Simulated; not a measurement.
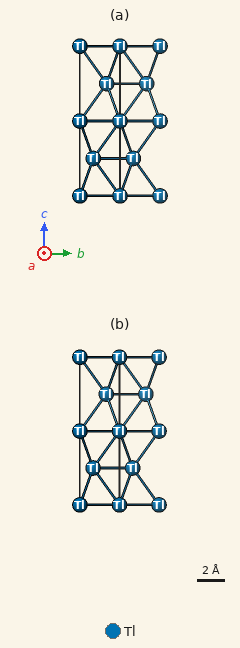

The structure of solid Tl (a generated structure, set up in P6_3/mmc) before (top) and after (bottom) a relaxation, at one scale.

A ball-and-stick model of the cell of the calculation, reduced to other axes, repeated 1 × 2 × 1 with one cell outlined, seen along the a axis. Lengths and directions refer to the drawn axes.

The start is a swapped structure.

Method: DFT, PAW plane waves, r2SCAN.

The input:
```yaml
crystal:
  lattice:
    - [1.769711, 3.065227, 0.0]
    - [-1.769711, 3.065227, 0.0]
    - [0.0, 0.0, 11.461858]
  atoms:
    - { symbol: Tl, position: [0.0, 0.0, 0.0] }
    - { symbol: Tl, position: [0.0, 0.0, 0.5] }
    - { symbol: Tl, position: [0.33333, 0.33334, 0.75] }
    - { symbol: Tl, position: [0.66666, 0.66667, 0.25] }
  symmetry: { tolerance: 0.0003 }
kpoints:
  mp_grid: { grid: [11, 11, 3], shift: [0, 0, 0] }
magnetization:
  spin_polarized: false
scf:
  occupations: { method: fermi_dirac, width: 0.0674 }
  lower_state_search: "off"
hamiltonian:
  pseudopotentials: { kind: paw }
  xc: r2scan
basis:
  ecutwfc: 500
  fft_grid_basis: typed
relax:
  max_steps: 80
  cell: { p_target: 0.0 }
output:
  forces: true
  stress: true
  eigenvalues: true
  bader: true
  populations: true
  elf: true
  write_potential: true
  volumetric_format: npy
  dos:
    e_range: [-12, 8]
    de: 0.05
    projected: { site_lists: { Tl: [Tl] } }
checkpoint:
  read: saved_state
```

Command:
```bash
dft run input.yaml --threads 2 --pin off --max-ram 3584MiB --backend cpu --events-out ev --progress --plain --runs-dir out
```

What changed between the two?

The atoms keep their places relative to the cell (all moves are under 0.005 Å). The volume changes by −3.9 %, with a = b 3.539 → 3.494 Å (−1.3 %), c 11.462 → 11.302 Å (−1.4 %). Near-neighbour distances that change, for instance: Tl1–Tl3 3.519 → 3.472 Å, Tl1–Tl1 3.539 → 3.494 Å. The space group stays P6_3/mmc (No. 194). After 2 accepted moves (3 points after the start) the energy has fallen by 4.4 meV per atom. All forces vanish by symmetry, so only the cell relaxes. Pressure: −1.14 GPa at the start and 0.02 GPa at the end. The SCF was repeated once at an unchanged geometry on a basis and grid sized afresh for the cell, which shifted the energy by less than 0.05 meV per atom at most.

The run behind this (4 atoms in its input) needed 44 s (wall time) on 2 threads of Arm Neoverse V1, with a peak memory of 0.73 GiB. The host was shared, and the program was a development build.
